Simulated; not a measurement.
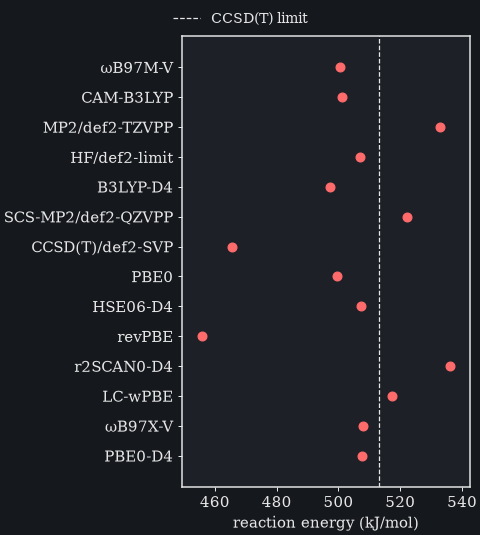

Electronic reaction energy of CH₇FN₂Si (CN[SiH](N)F) → CH₆N₂ (CNN) + SiHF (F[SiH]) [singlet] (SMILES in brackets) at several levels (functionals in def2-TZVPP unless a basis is named), isolated molecules at PBE0-D4 triple-zeta geometries, minima by their frequencies, no zero-point or thermal terms. The line is frozen-core CCSD(T) at the basis limit (MP2 extrapolated from triple and quadruple zeta, plus CCSD(T) less MP2 in a smaller set). No dispersion term is added to CAM-B3LYP, PBE0, revPBE and LC-wPBE. The distance of MP2/def2-TZVPP, SCS-MP2/def2-QZVPP and CCSD(T)/def2-SVP to the limit includes basis error. The limit lies 9.2 kJ/mol from CCSD(T)/def2-TZVPP, so the line itself is uncertain by a part of that.

Which level comes closest to the line (CCSD(T) limit), and which misses most?

Answer. Closest LC-wPBE (517.3 kJ/mol), against 513.2 kJ/mol; farthest revPBE (455.8 kJ/mol).

What do zero-point energy and temperature add?

Answer. Zero-point change −8.3 kJ/mol; at 298.15 K and 1 bar the CCSD(T) limit plus thermal terms gives an enthalpy of reaction of 506.7 and a free energy of 458.9 kJ/mol (harmonic PBE0-D4 modes, ideal gas).

Caveats: one conformer of each flexible molecule.
